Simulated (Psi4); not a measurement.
# C4H6O (SMILES C1=CCOC1), step by step

Aim: a geometry optimisation (singlet C4H6O, wB97X-D/STO-3G), then the energy (doublet C4H6O+, U-wB97X-D/STO-3G), then a structure relaxation (doublet C4H6O+, U-wB97X-D/STO-3G), then the energy (singlet C4H6O, wB97X-D/STO-3G) of C4H6O. 

The results are computed with Psi4 1.11.

## (1) The structure to begin with

C4H6O: 11 atoms, total charge 0, spin state singlet. SMILES: `C1=CCOC1`. All atoms were displaced at random from a relaxed shape. The run starts from this shape.

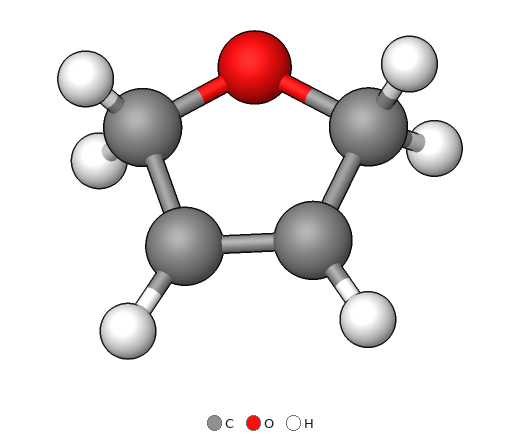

Viewed from a chosen angle; carbon grey, oxygen red, hydrogen white.

## (2) A geometry optimisation at wB97X-D/STO-3G (density fitting) (run 1)

Input file input.dat:

```
memory 1.6 GB

molecule molecule1 {
  0 1
  C     -0.654760     0.838814    -0.364186
  C     -0.721932     0.104536     0.779702
  C      0.353512    -0.911319     0.848237
  O      1.056750    -0.663199    -0.415107
  C      0.576925     0.408761    -1.132140
  H     -1.449834     1.622001    -0.604208
  H     -1.574984     0.183613     1.484264
  H     -0.008721    -1.979234     0.818510
  H      1.015167    -0.744140     1.640800
  H      1.181215     1.075898    -1.280101
  H      0.206819     0.020205    -2.102359
  units angstrom
}

set basis STO-3G

e_tot = optimize('wb97x-d')
print_variables()
```

The run is started by

```
$ psi4 input.dat output.dat -n 1
```

output.dat:

```text
[...]
  Running in c1 symmetry.
[...]
  Nuclear repulsion =  174.914922281942808
[...]
  Multiplicity = 1
[...]
  Nalpha       = 19
  Nbeta        = 19
[...]
    Number of basis functions: 31
[...]
   @DF-RKS iter   1:  -228.14585041738025   -2.72693e+00   8.14313e-03 DIIS/ADIIS
[...]
   @DF-RKS iter   7:  -228.25818845995047   -1.19371e-12   9.08049e-09 DIIS
[...]
  @DF-RKS Final Energy:  -228.25818845995047
   => Energetics <=
    Nuclear Repulsion Energy =            170.7115421881885027
    One-Electron Energy =                -648.5965687385684078
    Two-Electron Energy =                 271.9712841587484036
    DFT Exchange-Correlation Energy =     -22.3408715251353662
    Empirical Dispersion Energy =          -0.0035745431835797
    VV10 Nonlocal Energy =                  0.0000000000000000
    Total Energy =                       -228.2581884599504463
[...]
 Multipole Moments:
 ------------------------------------------------------------------------------------
     Multipole            Electronic (a.u.)      Nuclear  (a.u.)        Total (a.u.)
 ------------------------------------------------------------------------------------
 L = 1.  Multiply by 2.5417464519 to convert [e a0] to [Debye]
 Dipole X            :          0.7821496           -1.2146157           -0.4324660
 Dipole Y            :         -0.5846992            0.8822382            0.2975389
 Dipole Z            :         -0.3256209            0.4883878            0.1627669
 Magnitude           :                                                    0.5495902
[...]
  -Total Gradient:
     Atom            X                  Y                   Z
    ------   -----------------  -----------------  -----------------
       1       -0.000047168022    -0.000026114820     0.000109300081
       2       -0.000047192021     0.000074713428     0.000019749579
       3       -0.000006208575    -0.000010725671    -0.000019939704
       4       -0.000002283068    -0.000039277459    -0.000007170082
       5        0.000092511511     0.000197741567    -0.000089977778
       6       -0.000052471448     0.000039205320    -0.000018357642
       7       -0.000034634025     0.000002691531    -0.000000498055
       8       -0.000027386560     0.000039430073     0.000018083396
       9       -0.000045421434     0.000035993924     0.000026310264
      10       -0.000130308671    -0.000100107344     0.000055394573
      11       -0.000023655161    -0.000006195509     0.000023799165
[...]
    Final optimized geometry and variables:
    Molecular point group: c1
    Full point group: C1
    Geometry (in Angstrom), charge = 0, multiplicity = 1:
    C           -0.849244831186     0.924201406610    -0.253189984910
    C           -0.932668938822     0.196298828756     0.855065244705
    C            0.215499892958    -0.815786226300     0.896480508156
    O            0.984111676099    -0.647293270977    -0.351048606103
    C            0.363919865574     0.478753344112    -1.074344219583
    H           -1.514141394718     1.731261306945    -0.575999754958
    H           -1.681729556491     0.269441442648     1.649469274658
    H           -0.156814384233    -1.863118056790     0.963799251854
    H            0.877180977444    -0.646099930702     1.777253064801
    H            1.101047675789     1.305796871374    -1.194716317025
    H            0.073780418283     0.147120752374    -2.097042257175
[...]
```

On the terminal:

```text
Optimizer: Optimization complete!
```

Wall time 52 s (1 thread of Intel Xeon Platinum 8375C at 2.90GHz (Ice Lake), shared host); peak memory 0.49 GiB.

Steps, from the record of the run:

```tsv
step	energy from the first frame kept (eV)	largest force (eV/Å)
0	0.0000	13.7437
1	-1.7593	2.2411
2	-1.8705	0.5464
3	-1.8822	0.2268
4	-1.8842	0.0699
5	-1.8845	0.0480
6	-1.8845	0.0121
```

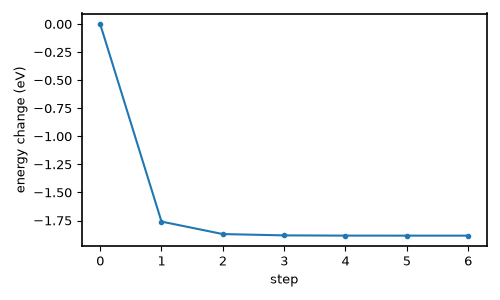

Energy along the run.

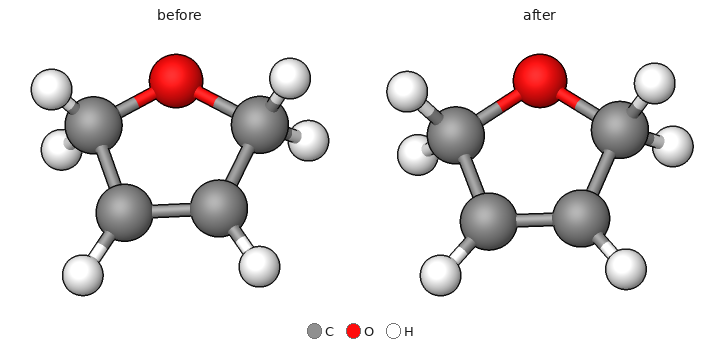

Before and after, at one scale.

After the run. Bond lengths: C1–C2 1.329 Å, C2–C3 1.531 Å, C3–O4 1.475 Å, C1–C5 1.531 Å, O4–C5 1.475 Å, C1–H6 1.094 Å, C2–H7 1.094 Å, C3–H8 1.114 Å, C3–H9 1.115 Å, C5–H10 1.114 Å, C5–H11 1.114 Å. Some angles: C1–C2–C3 109.7°, C2–C1–C5 109.7°, C2–C3–O4 107.0°, C3–O4–C5 106.4°, C1–C5–O4 107.0°, C1–C2–H7 127.7°, C3–C2–H7 122.5°, C2–C1–H6 127.7°, C5–C1–H6 122.5°, C2–C3–H8 111.9°.

## (3) The doublet cation: a single-point energy at U-wB97X-D/STO-3G (density fitting) (run 2)

Input file c4h6o.py:

```python
import psi4

psi4.set_memory(1600000000)
psi4.set_num_threads(1)
psi4.core.set_output_file('run.log', False)

geom = psi4.geometry("""
1 2
C     -0.693448     0.850837    -0.326056
C     -0.776872     0.122935     0.782199
C      0.371297    -0.889150     0.823614
O      1.139908    -0.720658    -0.423915
C      0.519717     0.405389    -1.147210
H     -1.358345     1.657897    -0.648866
H     -1.525933     0.196077     1.576603
H     -0.001018    -1.936482     0.890933
H      1.032978    -0.719464     1.704387
H      1.256844     1.232433    -1.267582
H      0.229577     0.073757    -2.169908
""")

options = {'basis': 'STO-3G', 'reference': 'uks'}
psi4.set_options(options)

e_tot, wfn = psi4.energy('wb97x-d', return_wfn=True)
print('E =', round(e_tot, 9))
```

The run is started by

```
$ python c4h6o.py
```

run.log:

```text
[...]
  Running in c1 symmetry.
[...]
  Nuclear repulsion =  170.711564135348198
[...]
  Multiplicity = 2
[...]
  Nalpha       = 19
  Nbeta        = 18
[...]
    Number of basis functions: 31
[...]
   @DF-UKS iter   1:  -227.94016808952028   -2.79748e+00   8.97678e-03 DIIS/ADIIS
[...]
   @DF-UKS iter  11:  -227.99920607048989   -4.36538e-09   7.01978e-07 DIIS
[...]
   @S^2 Observed:                7.528759929E-01
[...]
    Orbital Energies [Eh]
    ---------------------
    Alpha Occupied:
       1A    -19.486756     2A    -10.459959     3A    -10.459704
       4A    -10.379751     5A    -10.379591     6A     -1.439756
       7A     -1.115586     8A     -1.067147     9A     -0.930854
      10A     -0.870033    11A     -0.819840    12A     -0.814176
      13A     -0.750057    14A     -0.733367    15A     -0.698870
      16A     -0.657880    17A     -0.651503    18A     -0.641470
      19A     -0.532126
    Alpha Virtual:
      20A     -0.058777    21A      0.017094    22A      0.085249
      23A      0.191083    24A      0.238354    25A      0.245166
[...]
  @DF-UKS Final Energy:  -227.99920607048989
   => Energetics <=
    Nuclear Repulsion Energy =            170.7115641353481976
    One-Electron Energy =                -637.5083660780728678
    Two-Electron Energy =                 260.7832750418194223
    DFT Exchange-Correlation Energy =     -21.9821046258139035
    Empirical Dispersion Energy =          -0.0035745437707991
    VV10 Nonlocal Energy =                  0.0000000000000000
    Total Energy =                       -227.9992060704899473
  UHF NO Occupations:
  HONO-2 :   17  A 1.9996495
  HONO-1 :   18  A 1.9996329
[...]
 Multipole Moments:
 ------------------------------------------------------------------------------------
     Multipole            Electronic (a.u.)      Nuclear  (a.u.)        Total (a.u.)
 ------------------------------------------------------------------------------------
 L = 1.  Multiply by 2.5417464519 to convert [e a0] to [Debye]
 Dipole X            :          1.2136431           -1.2146171           -0.0009741
 Dipole Y            :         -0.8342057            0.8822391            0.0480335
 Dipole Z            :         -0.4566525            0.4883886            0.0317362
 Magnitude           :                                                    0.0575790
[...]
```

Standard output:

```text
E = -227.99920607
```

It took 12 s on 1 thread of Intel Xeon Platinum 8375C at 2.90GHz (Ice Lake), shared host; peak memory 0.43 GiB.

## (4) The doublet cation: a geometry optimisation at U-wB97X-D/STO-3G (density fitting) (run 3)

Input file input.inp:

```
memory 1600 MB

molecule mol {
  1 2
  C
  C 1 1.328544
  C 2 1.531118 1 109.73312
  O 3 1.474951 2 107.00081 1 -1.99542
  C 4 1.475051 3 106.43036 2 3.14172
  H 1 1.094367 2 127.73185 3 -179.75932
  H 2 1.094313 1 127.72927 6 0.00828
  H 3 1.113577 4 109.43882 5 124.54684
  H 3 1.114619 8 107.09089 4 -119.17743
  H 5 1.114382 4 109.96265 3 118.074
  H 5 1.113585 10 107.10715 4 -118.81384
  symmetry c1
}

set reference uks

optimize("wb97x-d/STO-3G")
```

The run is started by

```
$ psi4 -i input.inp -o input.out -n 1
```

input.out:

```text
[...]
  Running in c1 symmetry.
[...]
  Nuclear repulsion =  170.711584033249409
[...]
  Multiplicity = 2
[...]
  Nalpha       = 19
  Nbeta        = 18
[...]
    Number of basis functions: 31
[...]
   @DF-UKS iter   1:  -227.94016810717841   -2.79748e+00   8.97678e-03 DIIS/ADIIS
[...]
   @DF-UKS iter  12:  -228.00326959575233   -1.98952e-13   1.99531e-09 DIIS
[...]
   @S^2 Observed:                7.530395318E-01
[...]
  @DF-UKS Final Energy:  -228.00326959575233
   => Energetics <=
    Nuclear Repulsion Energy =            170.2660467022946875
    One-Electron Energy =                -636.6893182953303949
    Two-Electron Energy =                 260.3942220406010506
    DFT Exchange-Correlation Energy =     -21.9707017357626313
    Empirical Dispersion Energy =          -0.0035183075550683
    VV10 Nonlocal Energy =                  0.0000000000000000
    Total Energy =                       -228.0032695957523288
  UHF NO Occupations:
  HONO-2 :   17  A 1.9995698
  HONO-1 :   18  A 1.9995645
[...]
 Multipole Moments:
 ------------------------------------------------------------------------------------
     Multipole            Electronic (a.u.)      Nuclear  (a.u.)        Total (a.u.)
 ------------------------------------------------------------------------------------
 L = 1.  Multiply by 2.5417464519 to convert [e a0] to [Debye]
 Dipole X            :         -0.0000014           -0.0000152           -0.0000167
 Dipole Y            :         -1.3738890            1.2912152           -0.0826738
 Dipole Z            :          0.0000002           -0.0000005           -0.0000002
 Magnitude           :                                                    0.0826738
[...]
  -Total Gradient:
     Atom            X                  Y                   Z
    ------   -----------------  -----------------  -----------------
       1       -0.000038483716    -0.000062310989    -0.000036230153
       2       -0.000021912336    -0.000062764835     0.000035732092
       3        0.000036466523    -0.000022303391    -0.000036274518
       4        0.000005739325    -0.000031883835     0.000000111747
       5        0.000049661037    -0.000021963750     0.000036864287
       6        0.000015597264    -0.000014814651    -0.000000509309
       7        0.000017156106    -0.000014625292     0.000000695953
       8       -0.000016009355    -0.000056136682     0.000036222095
       9       -0.000015382643    -0.000054455787     0.000020217185
      10       -0.000015639196    -0.000055913030    -0.000020502164
      11       -0.000016790009    -0.000054808564    -0.000036296098
[...]
    Final optimized geometry and variables:
    Molecular point group: c1
    Full point group: C1
    Geometry (in Angstrom), charge = 1, multiplicity = 2:
    C
    C             1    1.347527
    C             2    1.516242      1  110.142740
    O             3    1.487101      2  106.326232      1    0.010422
    C             4    1.487101      3  107.062079      2   -0.010511
    H             1    1.098939      2  128.058974      3 -179.974067
    H             2    1.098939      1  128.058962      6    0.001437
    H             3    1.122399      4  105.663408      5  123.237340
    H             3    1.122339      8  107.256143      4 -112.382552
    H             5    1.122340      4  105.667585      3  123.268100
    H             5    1.122399     10  107.256125      4 -112.379693
[...]
```

The script printed:

```text
Optimizer: Optimization complete!
```

It took 72 s on 1 thread of Intel Xeon Platinum 8375C at 2.90GHz (Ice Lake), shared host; peak memory 0.49 GiB.

Step by step:

```tsv
step	energy from the first frame kept (eV)	largest force (eV/Å)
0	0.0000	1.4340
1	-0.1038	0.4419
2	-0.1095	0.1578
3	-0.1081	0.1564
4	-0.1103	0.0557
5	-0.1106	0.0042
```

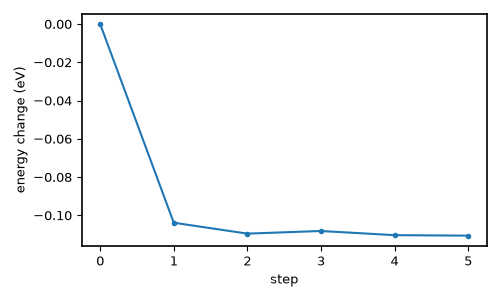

Energy along the run.

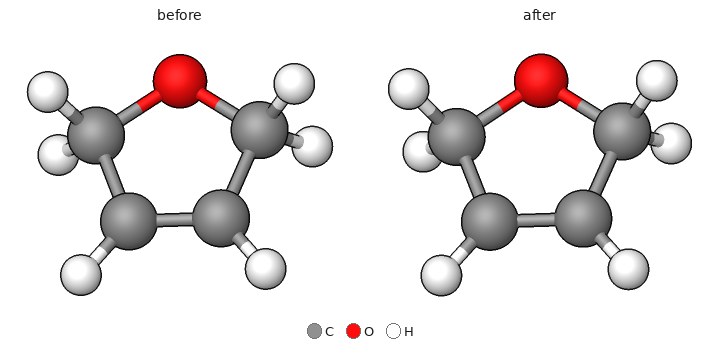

Before and after, at one scale.

After the run. Bond lengths: C1–C2 1.348 Å, C2–C3 1.516 Å, C3–O4 1.487 Å, C1–C5 1.516 Å, O4–C5 1.487 Å, C1–H6 1.099 Å, C2–H7 1.099 Å, C3–H8 1.122 Å, C3–H9 1.122 Å, C5–H10 1.122 Å, C5–H11 1.122 Å. Some angles: C1–C2–C3 110.1°, C2–C1–C5 110.1°, C2–C3–O4 106.3°, C3–O4–C5 107.1°, C1–C5–O4 106.3°, C1–C2–H7 128.1°, C3–C2–H7 121.8°, C2–C1–H6 128.1°, C5–C1–H6 121.8°, C2–C3–H8 115.5°.

## (5) The energy at wB97X-D/STO-3G (density fitting) (run 4)

Input file c4h6o.dat:

```
memory 1600 mb

molecule {
  0 1
  C
  C 1 1.347526
  C 2 1.516242 1 110.14273
  O 3 1.487101 2 106.32626 1 0.01039
  C 4 1.487102 3 107.06204 2 -0.01049
  H 1 1.098939 2 128.05902 3 -179.97404
  H 2 1.09894 1 128.05898 6 0.00139
  H 3 1.122399 4 105.66344 5 123.23736
  H 3 1.122339 8 107.2561 4 -112.38255
  H 5 1.12234 4 105.66755 3 123.26812
  H 5 1.1224 10 107.2561 4 -112.37966
}

set basis STO-3G

energy('wb97x-d')
print_variables()
```

The run is started by

```
$ psi4 c4h6o.dat c4h6o.out -n 1
```

c4h6o.out:

```text
[...]
  Running in c1 symmetry.
[...]
  Nuclear repulsion =  170.266046701971305
[...]
  Multiplicity = 1
[...]
  Nalpha       = 19
  Nbeta        = 19
[...]
    Number of basis functions: 31
[...]
   @DF-RKS iter   1:  -228.19693625035976   -3.10329e+00   9.17277e-03 ADIIS/DIIS
[...]
   @DF-RKS iter   7:  -228.25363814170075   -6.39525e-09   6.76214e-07 DIIS
[...]
    Orbital Energies [Eh]
    ---------------------
    Doubly Occupied:
       1A    -18.981312     2A    -10.161926     3A    -10.161696
       4A    -10.118361     5A    -10.118084     6A     -1.041502
       7A     -0.838697     8A     -0.778815     9A     -0.651573
      10A     -0.607143    11A     -0.548301    12A     -0.506239
      13A     -0.454739    14A     -0.439316    15A     -0.422105
      16A     -0.401967    17A     -0.297900    18A     -0.288407
      19A     -0.202364
[...]
  @DF-RKS Final Energy:  -228.25363814170075
   => Energetics <=
    Nuclear Repulsion Energy =            170.2660467019713053
    One-Electron Energy =                -647.8226160757029675
    Two-Electron Energy =                 271.6369987987536661
    DFT Exchange-Correlation Energy =     -22.3305492592638366
    Empirical Dispersion Energy =          -0.0035183074588622
    VV10 Nonlocal Energy =                  0.0000000000000000
    Total Energy =                       -228.2536381417007476
[...]
 Multipole Moments:
 ------------------------------------------------------------------------------------
     Multipole            Electronic (a.u.)      Nuclear  (a.u.)        Total (a.u.)
 ------------------------------------------------------------------------------------
 L = 1.  Multiply by 2.5417464519 to convert [e a0] to [Debye]
 Dipole X            :          0.0000736           -0.0000139            0.0000597
 Dipole Y            :         -0.7450575            1.2912154            0.5461579
 Dipole Z            :          0.0000007           -0.0000007            0.0000000
 Magnitude           :                                                    0.5461579
[...]
```

Run time: 8.1 s. Hardware: 1 thread of Intel Xeon Platinum 8375C at 2.90GHz (Ice Lake), shared host; peak memory 0.44 GiB.

## (6) What came out

```
                                                               quantity          value
                         run 1, wB97X-D/STO-3G: total energy at the end  -228.25819 Eh
                                   run 1, wB97X-D/STO-3G: dipole moment         1.40 D
                                     run 1, wB97X-D/STO-3G: HOMO energy       -5.78 eV
                                     run 1, wB97X-D/STO-3G: LUMO energy        5.26 eV
                                   run 1, wB97X-D/STO-3G: HOMO–LUMO gap       11.04 eV
                               run 1, wB97X-D/STO-3G: dispersion energy   -9.38 kJ/mol
                                    doublet cation, run 2: total energy  -227.99921 Eh
              doublet cation, run 2: HOMO energy (highest over α and β)      -14.46 eV
               doublet cation, run 2: LUMO energy (lowest over α and β)       -8.15 eV
                               doublet cation, run 2: dispersion energy   -9.38 kJ/mol
                                            doublet cation, run 2: ⟨S²⟩          0.753
                         doublet cation, run 3: total energy at the end  -228.00327 Eh
              doublet cation, run 3: HOMO energy (highest over α and β)      -14.32 eV
               doublet cation, run 3: LUMO energy (lowest over α and β)       -7.95 eV
                               doublet cation, run 3: dispersion energy   -9.24 kJ/mol
                                            doublet cation, run 3: ⟨S²⟩          0.753
                                    run 4, wB97X-D/STO-3G: total energy  -228.25364 Eh
                                   run 4, wB97X-D/STO-3G: dipole moment         1.39 D
                                     run 4, wB97X-D/STO-3G: HOMO energy       -5.51 eV
                                     run 4, wB97X-D/STO-3G: LUMO energy        4.94 eV
                                   run 4, wB97X-D/STO-3G: HOMO–LUMO gap       10.45 eV
                               run 4, wB97X-D/STO-3G: dispersion energy   -9.24 kJ/mol
adiabatic ionisation energy (to the doublet cation, no zero-point term)       6.937 eV
```

The adiabatic ionisation energy (to the doublet cation, no zero-point term) is 6.94 eV (669 kJ/mol). In a minimal basis such a difference can be off by several eV, whatever the method. The optimisation (run 1, wB97X-D/STO-3G) took 7 steps and changed the energy by -1.885 eV. The optimisation (doublet cation, run 3) took 6 steps and changed the energy by -0.111 eV.
